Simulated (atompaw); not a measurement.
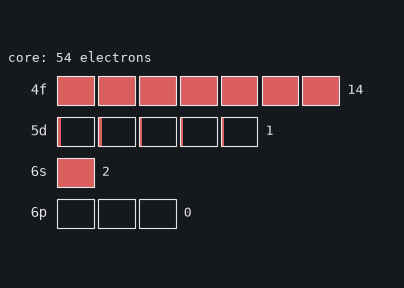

Figure 1. The valence shells of the reference configuration: a box for each of the 2l + 1 orbitals, shaded by the share of the shell that is filled, with the electron count at the right.

**Lu: pseudopotential generation**

System: lutetium (Lu, Z = 71), core [Xe], reference valence 4f14 5d1 6s2 6p0, valence charge 17.
Method: PAW (atompaw) potential, PBE, scalar-relativistic, made with atompaw 4.2.0.5.

**The input**
```
Lu 71
GGA-PBE scalarrelativistic loggrid 2001 logderivrange -3 5 201
6 6 5 4 0 0
6 1 0
5 2 1
0 0 0
c
c
c
c
c
v
c
c
c
c
v
c
c
v
v
3
2.96 2.86 2.86 1.62
y
0.25
n
y
1.7
n
y
1.55
n
y
-0.25
n
custom polynom2 7 10 vanderbiltortho sinc
4 0.5 vpsmatchnc
2.96
2.96
2.96
2.96
2.36
2.36
1.28
1.28
```

The lines that ask for output files, and the closing END, are left off the end of the input.

Command:
```bash
atompaw < Lu.input > Lu.log
```

**Output**
```
 Completed calculations for Lu (AE)

 Exchange-correlation type: GGA, Perdew-Burke-Ernzerhof

 Radial integration grid is logarithmic
 r0 =   9.6007809E-05 h =   6.8165544E-03   n =      2001 rmax =   8.0000000E+01

 Scalar relativistic calculation

 AEatom converged in  32 iterations
   nz     =  71.00
   delta  =       2.024855501027E-14

 All Electron Orbital energies:
  n  l      occupancy      energy
  1  0      2.0000000E+00 -4.6485366E+03
  2  0      2.0000000E+00 -7.9128446E+02
  3  0      2.0000000E+00 -1.7932360E+02
  4  0      2.0000000E+00 -3.5698852E+01
  5  0      2.0000000E+00 -4.4877726E+00
  6  0      2.0000000E+00 -3.4245768E-01
  2  1      6.0000000E+00 -6.9605470E+02
  3  1      6.0000000E+00 -1.5075155E+02
  4  1      6.0000000E+00 -2.6325643E+01
  5  1      6.0000000E+00 -2.3270895E+00
  6  1      0.0000000E+00 -9.8833967E-02
  3  2      1.0000000E+01 -1.1647558E+02
  4  2      1.0000000E+01 -1.4105496E+01
  5  2      1.0000000E+00 -1.2859065E-01
  4  3      1.4000000E+01 -7.0734468E-01

 Total energy
   Total                    :   -29126.68893053192733

 ---
 Completed calculations for Lu (SC)

 Exchange-correlation type: GGA, Perdew-Burke-Ernzerhof

 Radial integration grid is logarithmic
 r0 =   9.6007809E-05 h =   6.8165544E-03   n =      2001 rmax =   8.0000000E+01

 Scalar relativistic calculation

 SCatom converged in   4 iterations
   nz     =  71.00
   delta  =       5.914655731382E-16

 Valence Electron Orbital energies:
  n  l      occupancy      energy
   6  0      2.0000000E+00 -3.4245768E-01
   6  1      0.0000000E+00 -9.8833967E-02
   5  2      1.0000000E+00 -1.2859065E-01
   4  3      1.4000000E+01 -7.0734467E-01

 Total energy
   Total                    :   -29126.68893053887950
   Valence                  :     -832.43989201645616

 PAW parameters:
       lmax =            3
         rc =    2.9730838658626535
        irc =         1518
   rc_shape =    2.8734570762185441
    rc_vloc =    2.8734570762185441
    rc_core =    1.6207669545679206
   Vloc: VPS match (norm-conservation) with l= 4;e=   5.0000E-01
   Projector type: improved polynomial pseudization + Vanderbilt ortho.
   Sinc^2 compensation charge shape zeroed at   2.8735E+00

 Number of basis functions     8
 No.   n  nodes  l      Energy         Cp coeff         Occ
  1    6    5    0   -0.3424577E+00  0.2964475E+03  0.2000000E+01
  2  999    6    0    0.2500000E+00  0.3737876E+02  0.0000000E+00
  3    6    4    1   -0.9883397E-01  0.1227348E+03  0.0000000E+00
  4  999    5    1    0.1700000E+01  0.2009960E+01  0.0000000E+00
  5    5    2    2   -0.1285906E+00 -0.7034379E+01  0.1000000E+01
  6  999    3    2    0.1550000E+01 -0.1847565E+01  0.0000000E+00
  7    4    0    3   -0.7073447E+00  0.5936520E+02  0.1400000E+02
  8  999    1    3   -0.2500000E+00  0.5828010E+03  0.0000000E+00

 Eigenvalues of overlap operator (in the basis of projectors):
    1        2.71389160E-01
    2        3.84174149E-01
    3        2.11628412E+00
    4        2.50024727E+02
    5        4.07859506E+02
    6        4.12055762E+02
    7        9.23063193E+02
    8        1.01444230E+03

 Orbital leakage outside PAW augmentation regions
   orb  is_core?  %out_of_sphere
   1 0    T           0.00
   2 0    T           0.00
   3 0    T          -0.00
   4 0    T           0.00
   5 0    T           0.08
   6 0    F          66.75
   2 1    T          -0.00
   3 1    T           0.00
   4 1    T           0.00
   5 1    T           0.87
   6 1    F          91.16
   3 2    T          -0.00
   4 2    T           0.00
   5 2    F          39.23
   4 3    F           0.20

 Summary of PAW energies
   Total valence energy     :   -832.43989198905342
   Smooth energy            :      5.93000161558574
   One center               :   -838.36989360463917
   Smooth kinetic           :     27.21319391914023
   Vloc energy              :     -6.78854895944664
   Smooth exch-corr         :    -15.45967041205424
   One-center xc            :   -584.81909422348667
```

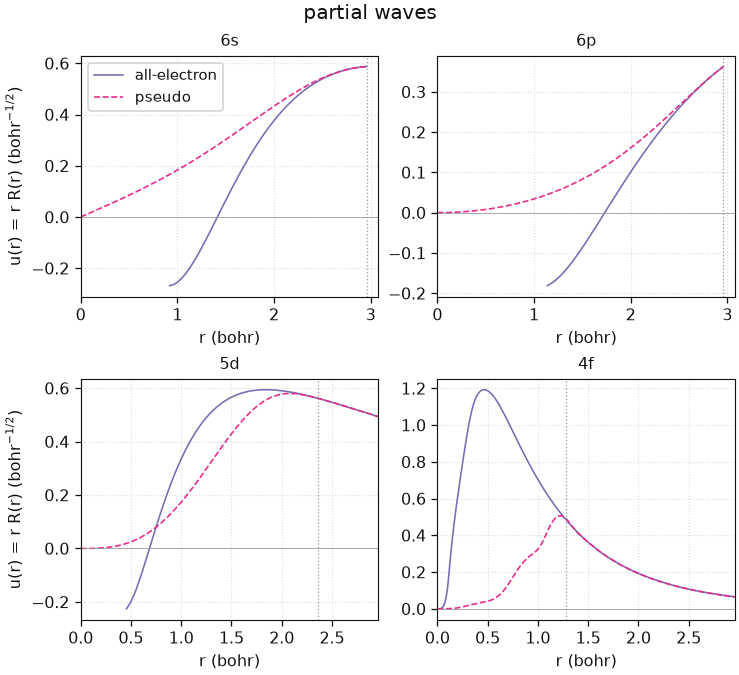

Figure 2. All-electron valence functions (solid) with their pseudo partners (dashed). Dotted lines mark the matching radii. The innermost oscillations of some all-electron curves aren't drawn. Pseudo-waves: 6s has no node; 6p has no node; 5d has no node; 4f has no node.

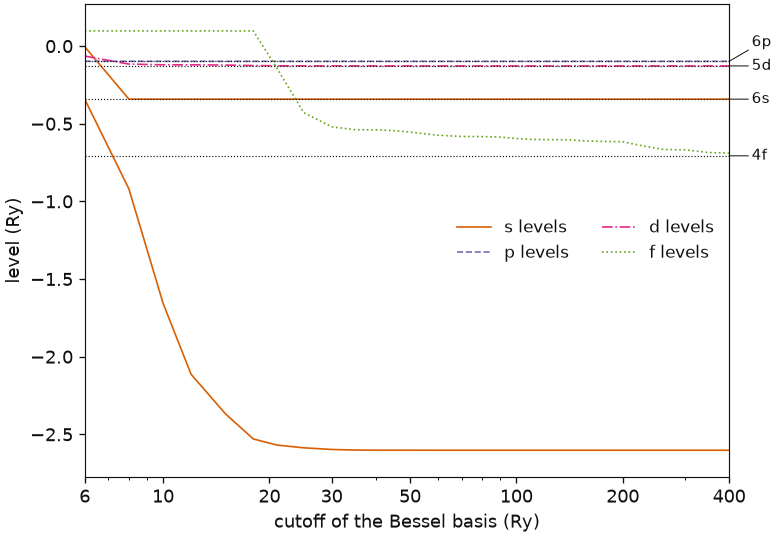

Figure 3. The pseudo-atom Hamiltonian at the reference potential is diagonalised in spherical Bessel functions (20 bohr box) up to the cutoff. Curves: the lowest levels of each channel that holds a bound state. Dotted lines: the all-electron valence levels.

- Ghost states: ghost state below the valence levels: s at -35.4 eV. A ghost is a state of the pseudo-atom that lies below a valence level of its channel, or is bound in a channel without one, and matches no all-electron valence level; bound levels above the valence ones can be real empty states. Not every valence level is met: 4f ends 0.017 Ry too high at the highest cutoff, where a miss can come from the basis as well as from the potential. In Ry: s -2.60.
- Onset of the ghost: the lowest s curve lies clearly below the lowest valence level of its channel from about 8 Ry on and ends at -2.60 Ry.
- All-electron valence levels: 6s: -0.34 Ry; 6p: -0.10 Ry; 5d: -0.13 Ry; 4f: -0.71 Ry.

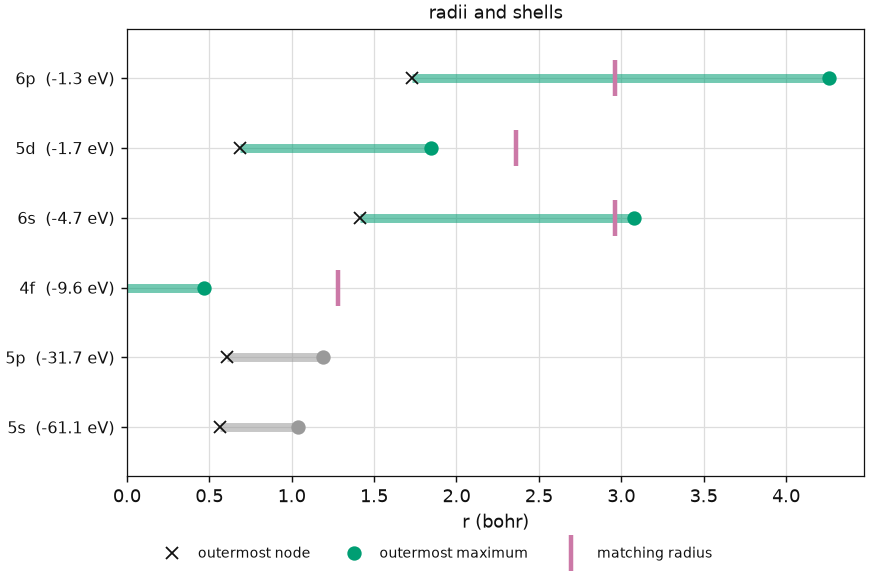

Figure 4. Outer shells of the all-electron reference atom: each bar runs from the outermost node (or the nucleus) to the outermost maximum of u(r); the tick is the radius chosen for the pseudo-wave. Shells without a tick have no pseudo-wave of their own. Levels, nodes and maxima are from ld1.x, scalar-relativistic.

- Radii against the shells: 4f: 1.28 bohr, outside the maximum; 6s: 2.96 bohr, between node and maximum; 5d: 2.36 bohr, outside the maximum; 6p: 2.96 bohr, between node and maximum.

**Key numbers**

- outcome: generated, with a ghost state; 4f isn't converged at 400 Ry in the Bessel test
- ghost test: ghost state below the valence levels: s at -35.4 eV (spherical-Bessel basis up to 400 Ry, 20 bohr box)
- lowest eigenvalue of the overlap operator S in a Bessel basis (separate test): 0.32 (s channel)
- overlap eigenvalues printed by atompaw (projector basis): 0.271, 0.384, 2.12, 250, 408, 412, 923, 1.01e+03
- share of each valence orbital outside the PAW sphere: 6s 67 %, 6p 91 %, 5d 39 %, 4f 0 %
- clearest signs, in the scattering phases, of states that the all-electron atom lacks: p near 0.6 Ry
- range over which the phases arctan(r u′/u) at the test radius agree within 0.05 rad (a looser test near the poles than one of phase shifts): p: between about -1.8 and 0.3 Ry; d: over the whole range computed; f: up to about 4.3 Ry; s: not judged, the stored energies step over a narrow level
- valence energy, all-electron and PAW: −832.4399 and −832.4399 Ry
- hardware: 1 CPU thread, shared host
- wall time: 11 s

**Remarks**

The potential has a bound ghost state, so it can't be used as it stands. In the spherical-Bessel test 4f stands at −0.690 Ry at the top cutoff of 400 Ry, still falling, against −0.707 Ry all-electron. No cutoff can be given.
